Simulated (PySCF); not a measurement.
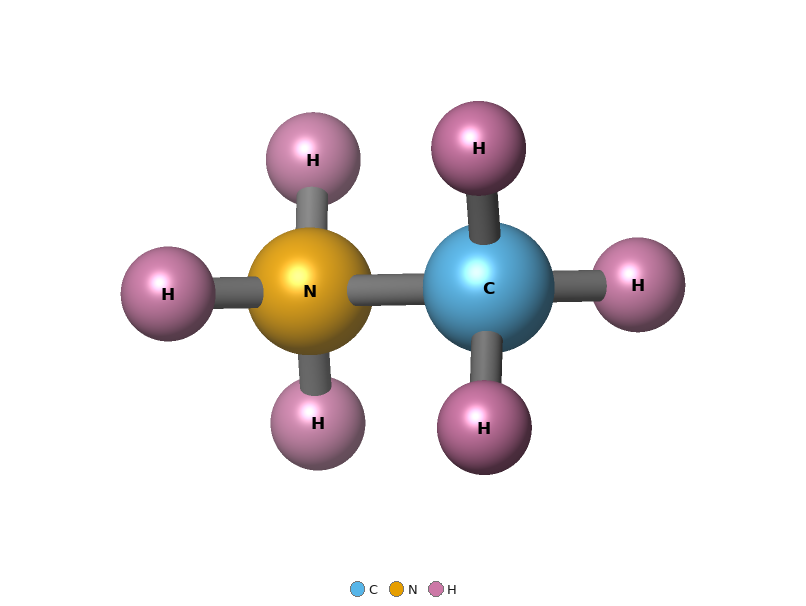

The species has charge +1 and is a spin singlet. The geometry was computed by an optimisation with GFN2-xTB. No frequency run is at hand to confirm it as a minimum. Properties computed with PBE0/def2-SVPD, gas phase (PySCF 2.14.0). Excitations: vertical, linear response.

Q: Estimate the brightest of the 6 lowest singlets.

A: 12.42 eV.

Q: Give the HOMO–LUMO gap at this level.

A: 11.96 eV.

Q: Give the lowest vertical singlet excitation at this level.

A: 10.49 eV.

Q: Give the HOMO energy (Kohn–Sham orbital) at this level.

A: −17.27 eV.

The TDDFT PBE0/def2-SVPD run behind this (8 atoms in its input) took 2.1 s on one thread of Arm Neoverse V2, with a peak memory of 0.38 GiB. The host was shared with other jobs.
